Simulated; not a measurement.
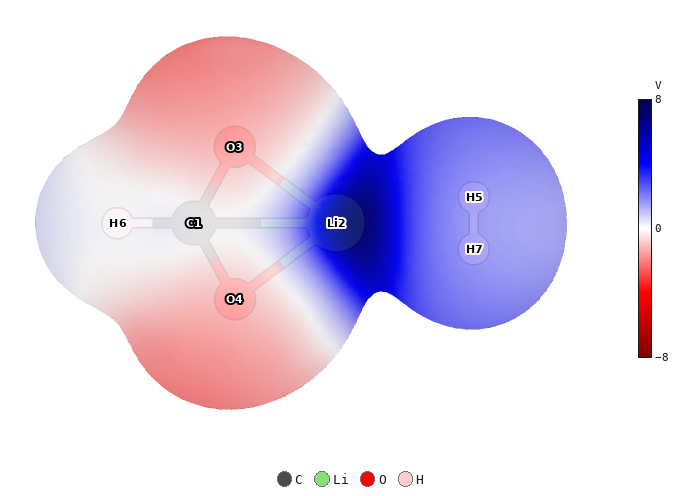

CH$_{3}$LiO$_{2}$. The molecular electrostatic potential painted on the density surface at 0.002 e/bohr³, seen across its widest extent; the colour scale runs from red (negative) to blue (positive).

Geometry: BLYP-D3(BJ)/def2-SVP.

The calculation used isolated molecule in a Gaussian basis; Kohn-Sham density functional theory, functional PBE0.

The calculation's input:

```
crystal:
  periodic: [false, false, false]
  atoms:
    - symbol: C
      position_ang: [0.050806, -1.173819, 0.656194]
    - symbol: Li
      position_ang: [-1.478725, -1.222454, -0.776885]
    - symbol: O
      position_ang: [-0.715164, -0.156785, 0.552255]
    - symbol: O
      position_ang: [-0.067928, -2.219253, -0.068237]
    - symbol: H
      position_ang: [-3.060610, -0.920513, -2.073412]
    - symbol: H
      position_ang: [0.872515, -1.147600, 1.426257]
    - symbol: H
      position_ang: [-2.836756, -1.625055, -2.282001]
basis:
  gaussian:
    orbitals: def2-TZVPD
total_charge: 0
hamiltonian:
  xc: {name: PBE0}
output:
  forces: true
  orbitals: {seedname: orbitals}
```

Run with:

```sh
dft run input.yaml --threads 1 --pin off --max-ram 2610MiB --events-out events.jsonl --progress --plain --runs-dir runs
```

Question: Describe the electrostatic potential map.

Answer: The most negative region (about −2.0 V) lies over O3 and O4, the most positive (about +6.9 V) over Li2.

Question: What dipole moment does the calculation give?

Answer: Its dipole moment is 4.33 D.

Run time: the run behind this (7 atoms in its input) took 4.5 s on one thread of Arm Neoverse V2. The host was shared, so the time is rough. The program was a development build.
